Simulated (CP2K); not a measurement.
# NO2F (nitryl fluoride) at HF/STO-3G

Aim: the energy change on altering one bond length of NO2F (nitryl fluoride) at HF/STO-3G, from 2 runs. 

The calculation is run with CP2K 2026.2.

3 further runs of the same task are left out: 2 that didn't finish, 1 set aside as unsound or not needed.

### 1 Starting point

NO2F: 4 atoms, total charge 0, spin state singlet. SMILES: `O=[N+]([O-])F`. The shape is that of a PBE0-D4/def2-TZVP optimisation.

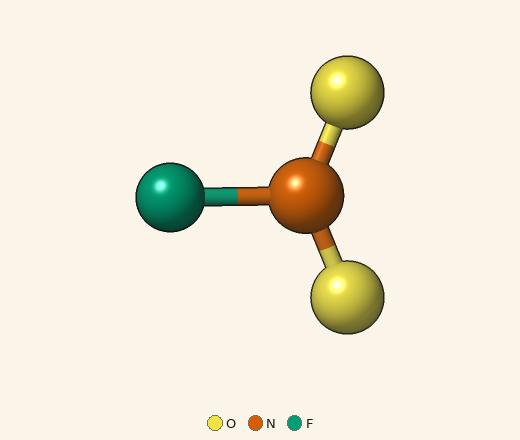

The structure, seen from a chosen angle (oxygen yellow, nitrogen orange, fluorine teal).

### 2 A single-point energy at HF/STO-3G

Input file job.inp:

```
&GLOBAL
  PROJECT job
  RUN_TYPE ENERGY
  PRINT_LEVEL MEDIUM
&END GLOBAL
&FORCE_EVAL
  METHOD Quickstep
  &DFT
    BASIS_SET_FILE_NAME ./sto_3g.basis
    POTENTIAL_FILE_NAME POTENTIAL
    # Quickstep
    &QS
      METHOD GAPW
      EPS_DEFAULT 1.0E-10
    &END QS
    &MGRID
      CUTOFF 280
      REL_CUTOFF 50
      NGRIDS 4
    &END MGRID
    &POISSON
      PERIODIC NONE
      POISSON_SOLVER MULTIPOLE
    &END POISSON
    &SCF
      SCF_GUESS ATOMIC
      EPS_SCF 1.0E-06
      MAX_SCF 30
      &OT
        MINIMIZER DIIS
        PRECONDITIONER FULL_SINGLE_INVERSE
      &END OT
      &OUTER_SCF
        EPS_SCF 1.0E-06
        MAX_SCF 10
      &END OUTER_SCF
    &END SCF
    &XC
      &XC_FUNCTIONAL NONE
      &END XC_FUNCTIONAL
      # exact exchange
      &HF
        FRACTION 1
        &SCREENING
          EPS_SCHWARZ 1.0E-10
        &END SCREENING
        &MEMORY
          MAX_MEMORY 1050
        &END MEMORY
      &END HF
    &END XC
    &PRINT
      &MOMENTS
        PERIODIC F
        REFERENCE COM
        MAX_MOMENT 1
      &END MOMENTS
      &MO_CUBES
        NLUMO 1
        NHOMO -1
        WRITE_CUBE F
      &END MO_CUBES
      &LOWDIN ON
      &END LOWDIN
      &HIRSHFELD OFF
      &END HIRSHFELD
      &MO_MOLDEN ON
        NDIGITS 8
        NLUMO 1
      &END MO_MOLDEN
    &END PRINT
  &END DFT
  &SUBSYS
    &CELL
      ABC 8.2 8.7 9
      PERIODIC NONE
    &END CELL
    &COORD
      O      0.188290     0.469930     1.120250
      N      0.079720    -0.071800     0.089140
      O      0.476580    -1.068680    -0.376880
      F     -0.744590     0.670550    -0.832510
    &END COORD
    &TOPOLOGY
      &CENTER_COORDINATES
      &END CENTER_COORDINATES
    &END TOPOLOGY
    &KIND O
      BASIS_SET STO-3G
      POTENTIAL ALL
      LEBEDEV_GRID 194
      RADIAL_GRID 100
    &END KIND
    &KIND N
      BASIS_SET STO-3G
      POTENTIAL ALL
      LEBEDEV_GRID 194
      RADIAL_GRID 100
    &END KIND
    &KIND F
      BASIS_SET STO-3G
      POTENTIAL ALL
      LEBEDEV_GRID 194
      RADIAL_GRID 100
    &END KIND
  &END SUBSYS
&END FORCE_EVAL
```

On the command line:

```
$ OMP_NUM_THREADS=1 cp2k.psmp -i job.inp -o job.out
```

Standard output:

```text
CP2K| version string:                                       CP2K version 2026.2
[...]
 GLOBAL| Method name                                                        CP2K
[...]
 GLOBAL| Run type                                                         ENERGY
[...]
 DFT| Spin restricted Kohn-Sham (RKS) calculation                            RKS
 DFT| Multiplicity                                                             1
[...]
 DFT| Charge                                                                   0
[...]
 QS| Method:                                                                GAPW
[...]
 QS| Density cutoff [a.u.]:                                                140.0
[...]
 QS| Relative density cutoff [a.u.]:                                        25.0
[...]
                             - Atoms:                                          4
[...]
                             - Spherical basis functions:                     20
[...]
 Number of electrons:                                                         32
[...]
     1 OT DIIS     0.80E-01    0.4     1.31492194      -288.1388272696 -2.88E+02
[...]
    26 OT DIIS     0.80E-01    0.1     0.00000084      -299.2357827597 -3.98E-12
  *** SCF run converged in    26 steps ***
[...]
  Overlap energy of the core charge distribution:               0.00000032313019
  Self energy of the core charge distribution:               -298.18320688371989
  Core Hamiltonian energy:                                    -22.47297822219322
  Hartree energy:                                              50.20804024890562
  Exchange-correlation energy:                                  0.00000000000000
  Hartree-Fock Exchange energy:                               -33.29659214832739
[...]
                     Mulliken Population Analysis
 #  Atom  Element  Kind  Atomic population                           Net charge
       1     O        1          8.155376                             -0.155376
       2     N        2          6.651342                              0.348658
       3     O        1          8.155359                             -0.155359
       4     F        3          9.037922                             -0.037922
 # Total charge                             32.000000                 -0.000000
[...]
  Dipole moment [Debye]
    X= -0.3493730E+00 Y=  0.3144846E+00 Z= -0.3906280E+00  Total=      0.6111893
[...]
 HOMO - LUMO gap [eV] :   15.389244
 ENERGY| Total FORCE_EVAL ( QS ) energy [hartree]           -299.235782759669291
[...]
```

Run time: 19 s. Hardware: 1 thread of Arm Neoverse V2, shared host; peak memory 0.39 GiB.

### 3 The distorted shape

Input file molecule.inp:

```
&GLOBAL
 PROJECT_NAME molecule
 RUN_TYPE ENERGY
 PRINT_LEVEL MEDIUM
&END GLOBAL

&FORCE_EVAL
 METHOD Quickstep
 &DFT
  BASIS_SET_FILE_NAME ./sto_3g.basis
  POTENTIAL_FILE_NAME POTENTIAL
  CHARGE 0
  MULTIPLICITY 1
  &QS
   METHOD GAPW
   EPS_DEFAULT 1.0E-10
  &END QS
  &MGRID
   CUTOFF 280
   REL_CUTOFF 50
   NGRIDS 4
  &END MGRID
  &POISSON
   PERIODIC NONE
   POISSON_SOLVER MULTIPOLE
  &END POISSON
  &SCF
   SCF_GUESS ATOMIC
   EPS_SCF 1.0E-07
   MAX_SCF 80
   ADDED_MOS 3
   &DIAGONALIZATION
    ALGORITHM STANDARD
   &END DIAGONALIZATION
   &MIXING
    METHOD DIRECT_P_MIXING
    ALPHA 0.4
   &END MIXING
  &END SCF
  &XC
   &XC_FUNCTIONAL NONE
   &END XC_FUNCTIONAL
   &HF
    FRACTION 1
    &SCREENING
     EPS_SCHWARZ 1.0E-10
     SCREEN_ON_INITIAL_P F
    &END SCREENING
    &INTERACTION_POTENTIAL
     POTENTIAL_TYPE COULOMB
    &END INTERACTION_POTENTIAL
    &MEMORY
     MAX_MEMORY 1050
    &END MEMORY
   &END HF
  &END XC
  &PRINT
   &MOMENTS
    PERIODIC F
    REFERENCE COM
    MAX_MOMENT 1
   &END MOMENTS
   &MO ON
    ENERGIES T
    OCCUPATION_NUMBERS T
    NDIGITS 6
    &EACH
     QS_SCF 0
    &END EACH
    ADD_LAST NUMERIC
   &END MO
   &LOWDIN ON
   &END LOWDIN
   &HIRSHFELD OFF
   &END HIRSHFELD
  &END PRINT
 &END DFT
 &SUBSYS
  &CELL
   ABC [angstrom] 8.3 8.9 9.1
   PERIODIC NONE
  &END CELL
  &COORD
   O      0.311961     0.358556     1.258525
   N      0.203391    -0.183174     0.227415
   O      0.600251    -1.180054    -0.238605
   F     -0.744590     0.670550    -0.832510
  &END COORD
  &TOPOLOGY
   &CENTER_COORDINATES
   &END CENTER_COORDINATES
  &END TOPOLOGY
  &KIND O
   BASIS_SET STO-3G
   POTENTIAL ALL
   LEBEDEV_GRID 194
   RADIAL_GRID 100
  &END KIND
  &KIND N
   BASIS_SET STO-3G
   POTENTIAL ALL
   LEBEDEV_GRID 194
   RADIAL_GRID 100
  &END KIND
  &KIND F
   BASIS_SET STO-3G
   POTENTIAL ALL
   LEBEDEV_GRID 194
   RADIAL_GRID 100
  &END KIND
 &END SUBSYS
&END FORCE_EVAL
```

On the command line:

```
$ OMP_NUM_THREADS=1 cp2k.psmp molecule.inp > molecule.out
```

Standard output:

```text
CP2K| version string:                                       CP2K version 2026.2
[...]
 GLOBAL| Method name                                                        CP2K
[...]
 GLOBAL| Run type                                                         ENERGY
[...]
 DFT| Spin restricted Kohn-Sham (RKS) calculation                            RKS
 DFT| Multiplicity                                                             1
[...]
 DFT| Charge                                                                   0
[...]
 QS| Method:                                                                GAPW
[...]
 QS| Density cutoff [a.u.]:                                                140.0
[...]
 QS| Relative density cutoff [a.u.]:                                        25.0
[...]
                             - Atoms:                                          4
[...]
                             - Spherical basis functions:                     20
[...]
 Number of electrons:                                                         32
[...]
     1 P_Mix/Diag. 0.40E+00    0.4     1.07507683      -299.5132057092 -3.00E+02
[...]
    17 DIIS/Diag.  0.94E-07    0.2     0.00000005      -299.1998001867 -1.14E-13
  *** SCF run converged in    17 steps ***
[...]
  Overlap energy of the core charge distribution:               0.00000032312892
  Self energy of the core charge distribution:               -298.18320688371989
  Core Hamiltonian energy:                                    -22.59646128249168
  Hartree energy:                                              50.28982701895534
  Exchange-correlation energy:                                  0.00000000000000
  Hartree-Fock Exchange energy:                               -33.20390636999107
[...]
                     Mulliken Population Analysis
 #  Atom  Element  Kind  Atomic population                           Net charge
       1     O        1          8.134812                             -0.134812
       2     N        2          6.686051                              0.313949
       3     O        1          8.134774                             -0.134774
       4     F        3          9.044363                             -0.044363
 # Total charge                             32.000000                 -0.000000
[...]
  Dipole moment [Debye]
    X= -0.1447419E+00 Y=  0.1302241E+00 Z= -0.1620265E+00  Total=      0.2533004
 ENERGY| Total FORCE_EVAL ( QS ) energy [hartree]           -299.199800186707648
[...]
```

It took 3.6 s on 1 thread of Arm Neoverse V2, shared host; peak memory 0.39 GiB.

### 4 Outcome

At HF/STO-3G:

| quantity | value |
| --- | --- |
| first shape: total energy | -299.23578 Eh |
| first shape: dipole moment | 0.61 D |
| first shape: HOMO energy | -9.95 eV |
| first shape: LUMO energy | 5.44 eV |
| first shape: HOMO–LUMO gap | 15.39 eV |
| distorted shape: total energy | -299.19980 Eh |
| distorted shape: dipole moment | 0.25 D |
| distorted shape: HOMO energy | -9.99 eV |
| distorted shape: LUMO energy | 5.33 eV |
| distorted shape: HOMO–LUMO gap | 15.32 eV |
| energy change with the N2–F4 bond stretched from 1.442 to 1.659 Å | 0.979 eV |

In words: With the N2–F4 bond stretched from 1.442 to 1.659 Å the energy rises by 0.98 eV (94.5 kJ/mol). The first shape isn't relaxed at this level, so the change isn't measured from a minimum. The minimal basis adds a large error of its own.
